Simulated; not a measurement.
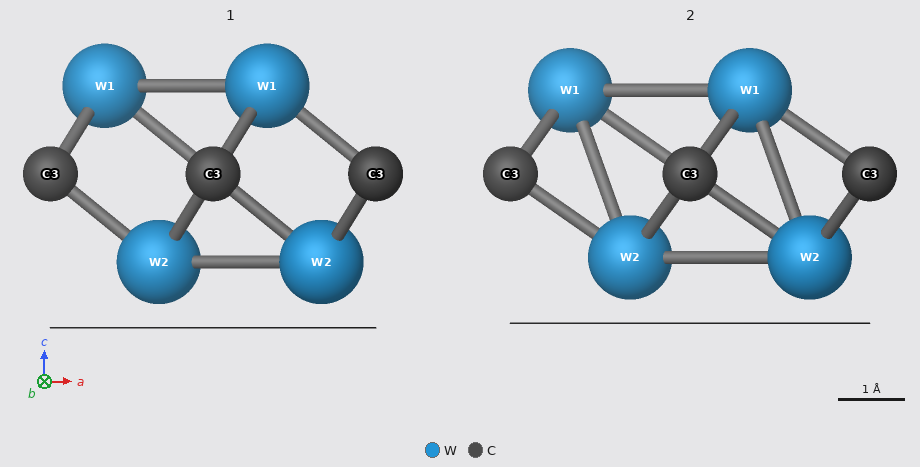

Two geometries of a slab of composition W2C (coarse preliminary run), drawn at one scale. One is the start of a relaxation, the other its converged end. Style: ball-and-stick. Shown: the 2 × 3 repeat of the cell, outlined in the plane, without the vacuum, along the b axis.

Theory: DFT PBE+D3(BJ), scalar-relativistic, plane waves, PAW. (plane-wave cutoff 420 eV; k-point mesh 6 × 6 × 1; occupations gaussian; smearing width 0.1 eV; no spin polarisation; cell and atoms relaxed; force threshold 0.05 eV/Å; at most 80 steps)

### Which of the two is the end point?

Structure 1 is the relaxed one. The energy falls by 1.168 eV per cell of the calculation in 7 accepted moves (10 points after the start). The largest force component goes from 2.7 to under 0.0001 eV/Å. The line search rejected the trial step at point 5 of the run. At 2 points the geometry stayed and the basis and grid were re-selected for the new cell (energy shift of 4.4 meV per cell of the calculation at most each time). The largest moves, 0.068 Å, are those of W1 and W2. W2 goes along the normal (−c). C stays in place. In the plane the drawn cell goes a 6.299 → 5.705 Å (−9.4 %), b 9.449 → 8.557 Å (−9.4 %). Among the contacts that change: W1–W1 3.150 → 2.852 Å, W1–C3 2.218 → 2.122 Å, W1–W2 3.124 → 3.143 Å. Bond angles that change, for instance: W1–C3–W1 90.5° → 84.5°, W1–C3–W2 89.5° → 95.5°.

Cost: a run of the PBE+D3(BJ) cell relaxation behind this (3 atoms in its input) took 97 s of wall time on one thread of Intel Xeon at 2.5 GHz (Skylake/Cascade Lake), with a peak memory of 0.48 GiB. Command: `dft run input.yaml --threads 1 --pin off --max-ram 2560MiB --backend cpu --events-out ev --progress --plain --runs-dir out`. The host was shared, and the program was a development build.
